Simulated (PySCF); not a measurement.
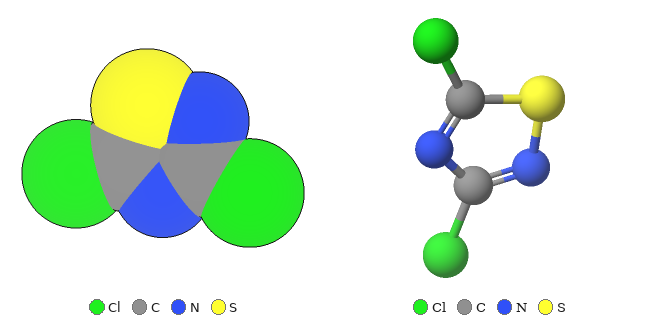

Both panels show the same species.

Give the formula.

Answer. C2Cl2N2S, 7 atoms: 2 carbon, 2 chlorine, 2 nitrogen and 1 sulfur.

Name some functional groups or characteristic bonds that it holds.

Answer. Among them: C–Cl bond.

The parts below concern this one geometry. Atoms keep their numbers from picture to picture. The geometry was computed by an optimisation with PBE0-D3(BJ)/def2-SVP. No frequency run is at hand to confirm it as a minimum.

### Shape

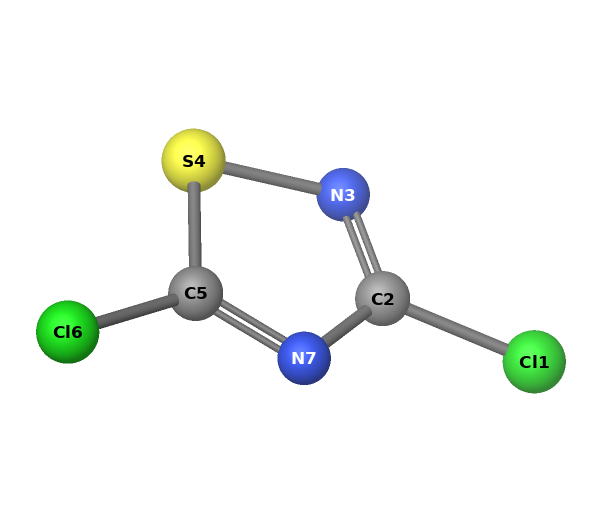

Numbered structure. No frequency run is at hand to confirm it as a minimum.

Which atoms are bonded, and how long are the bonds?

```tsv
bond	length (Å)	order
Cl1–C2	1.707	single
C2–N3	1.304	aromatic
C2–N7	1.360	aromatic
N3–S4	1.657	aromatic
S4–C5	1.732	aromatic
C5–Cl6	1.697	single
C5–N7	1.294	aromatic
```

### Electronic properties

No frequency run is at hand to confirm it as a minimum. Method: CAM-B3LYP/def2-SVPD in chloroform (IEF-PCM) (PySCF 2.14.0). Excitations: vertical, linear response.

Computed properties:

- dipole moment: 2.65 D
- HOMO energy (Kohn–Sham orbital): −9.25 eV
- LUMO energy (Kohn–Sham orbital): −0.91 eV
- HOMO–LUMO gap: 8.34 eV
- mean static polarisability: 101.7 bohr³
- lowest vertical singlet excitation: 5.34 eV
- its oscillator strength: 0.143
- brightest of the 6 lowest singlets: 7.09 eV
- its oscillator strength: 0.35

### Charges

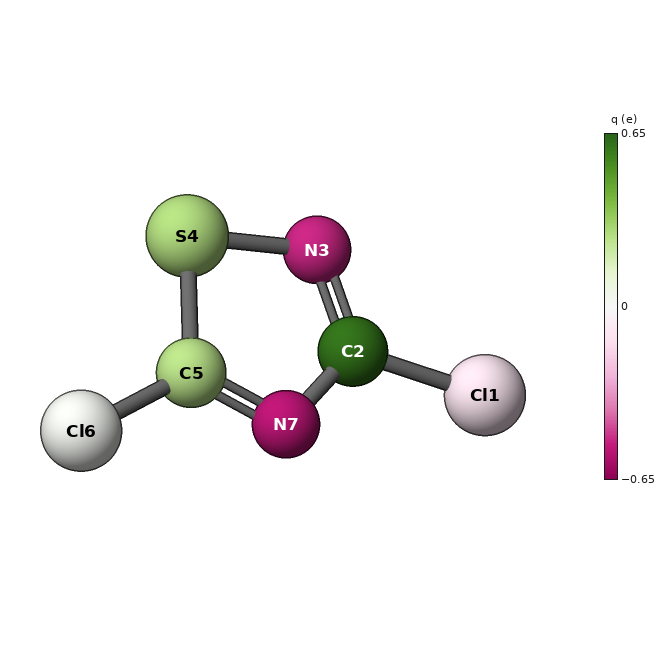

Atoms are coloured by their ESP-fitted charges. No frequency run is at hand to confirm it as a minimum. Level of theory: PBE0/pcSseg-1 in acetonitrile (IEF-PCM) (PySCF 2.14.0).

Which atom carries the highest charge (most positive or least negative)?

Answer. C2 (0.60 e).

And the lowest?

Answer. N7 (−0.54 e).

Give the ESP-fitted charges atom by atom.

```json
{"atom": "Cl1", "value (e)": "−0.10"}
{"atom": "C2", "value (e)": "0.60"}
{"atom": "N3", "value (e)": "−0.50"}
{"atom": "S4", "value (e)": "0.27"}
{"atom": "C5", "value (e)": "0.25"}
{"atom": "Cl6", "value (e)": "0.02"}
{"atom": "N7", "value (e)": "−0.54"}
```

### NMR shielding

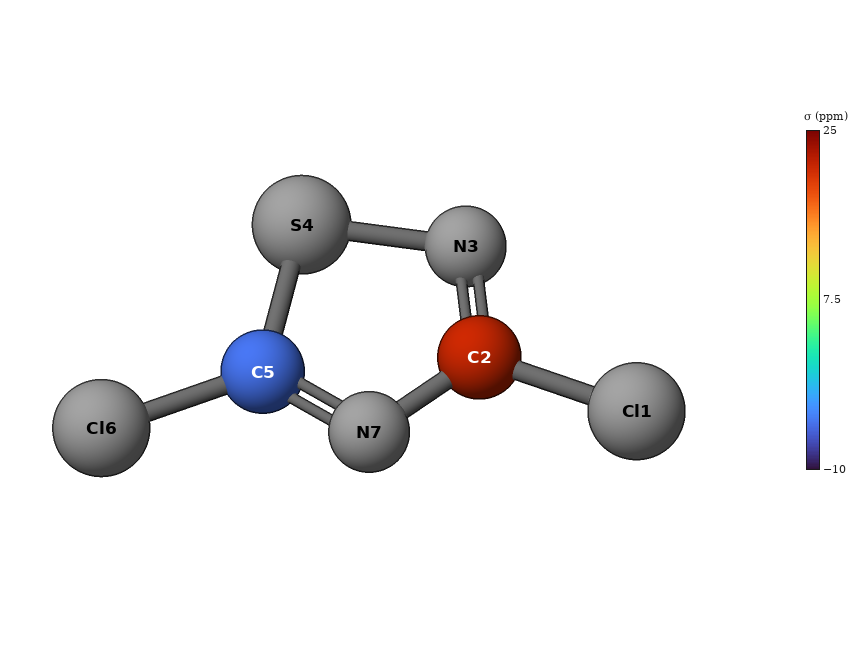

Atoms are coloured by their isotropic NMR shieldings (C only, the others grey). No frequency run is at hand to confirm it as a minimum. Level of theory: GIAO PBE0/pcSseg-1 NMR shielding, non-relativistic, IEF-PCM acetonitrile (PySCF 2.14.0).

Give the isotropic NMR shieldings of the C atoms atom by atom.

```csv
atom,σ (ppm)
C2,21.3
C5,−5.2
```

### Quadrupole coupling

No frequency run is at hand to confirm it as a minimum. Electric field gradients from the ground-state density, PBE0/pcSseg-1 in acetonitrile (IEF-PCM) (PySCF 2.14.0), non-relativistic apart from any core potentials.

Give the largest field-gradient component, the quadrupole coupling constant and the asymmetry for 35Cl at Cl1 (Q = −81.7 mb), 14N at N3 (Q = 20.44 mb), 33S at S4 (Q = −67.81 mb), 35Cl at Cl6 (Q = −81.7 mb), 14N at N7 (Q = 20.44 mb).

```csv
atom,V_zz (a.u.),e²qQ/h (MHz),η
Cl1,4.068,−78.1,0.13
N3,−0.830,−3.99,0.67
S4,2.387,−38.0,0.64
Cl6,4.173,−80.1,0.13
N7,−0.879,−4.22,0.11
```

Wall time of the runs with 7 atoms in the input: PBE0/pcSseg-1 NMR shielding, 38 s; TDDFT CAM-B3LYP/def2-SVPD, 44 s; PBE0-D3(BJ)/def2-SVP geometry optimisation, 90 s. They ran on one thread (processor not recorded). The times give a sense of scale, and aren't a controlled comparison.
